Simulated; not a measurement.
```
Eu Zn
1.0
     4.47331    0.00000    0.00000
     0.00000    4.47331    0.00000
     0.00000    0.00000    4.47331
Eu Zn
1 3
Cartesian
  0.0000 0.0000 0.0000
  0.0000 2.2367 2.2367
  2.2367 2.2367 0.0000
  2.2367 0.0000 2.2367
```

Space group Pm-3m; started from the AuCu3 prototype, which need not be the ambient phase; spin-polarised.

Level of theory: DFT HSE06, scalar-relativistic, plane waves, PAW.

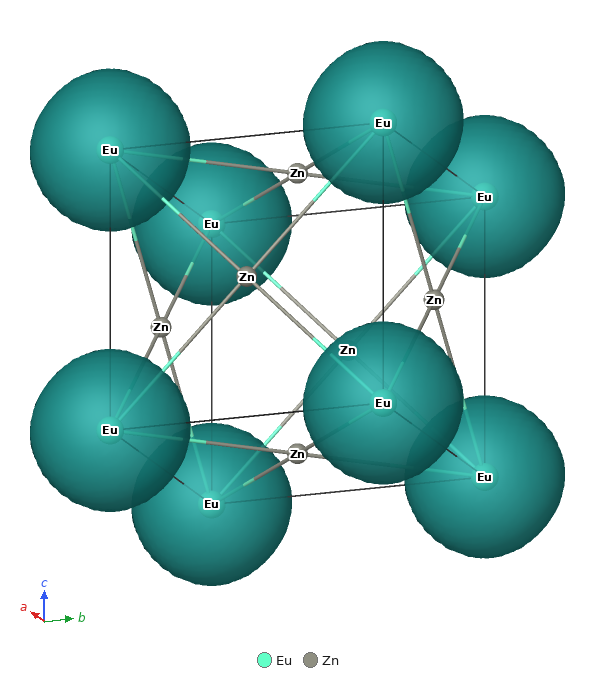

EuZn$_{3}$. Isosurface of the magnetisation density (up minus down) at +0.04 e/Å³ (teal), seen at an oblique angle. Sticks mark near contacts.

In a PAW calculation such maps are meaningful between the atoms, not at the nuclei.

Describe the spin distribution.

The largest spin moments sit on Eu: +7.0 μB in one cell of 4 atoms, with smaller moments on other sites: Zn (up to +0.06 μB): parallel main moments, as they must be, since the calculation's own cell holds one magnetic site. The cell of the calculation (4 atoms) carries 7.6 μB of net spin moment.

The HSE06 single point behind this (4 atoms in its input) needed 3.6 min of wall time on 2 threads of Arm Neoverse V2, with a peak memory of 1.9 GiB. The host was shared, so the time is rough. The program was a development build.
